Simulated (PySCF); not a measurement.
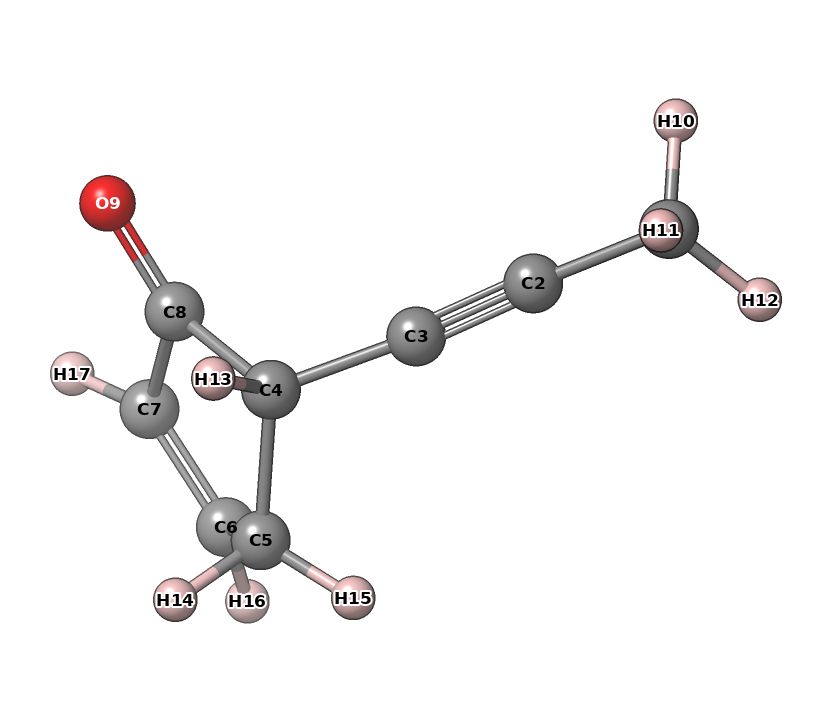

C6 lies behind C5. The molecule seen a little off the C5–C6 bond, C5 in front. Distant atoms are faded towards the background colour. Geometry: a frame of a GFN2-xTB molecular-dynamics simulation, not a minimum.

### What is the torsion angle C4–C5–C6–C7? The sign is positive where the front bond must turn clockwise to cover the back bond.

−30°, synperiplanar.

The PBE0/pcSseg-1 NMR shielding run behind this (17 atoms in its input) took 76 s of wall time on one thread (processor not recorded).
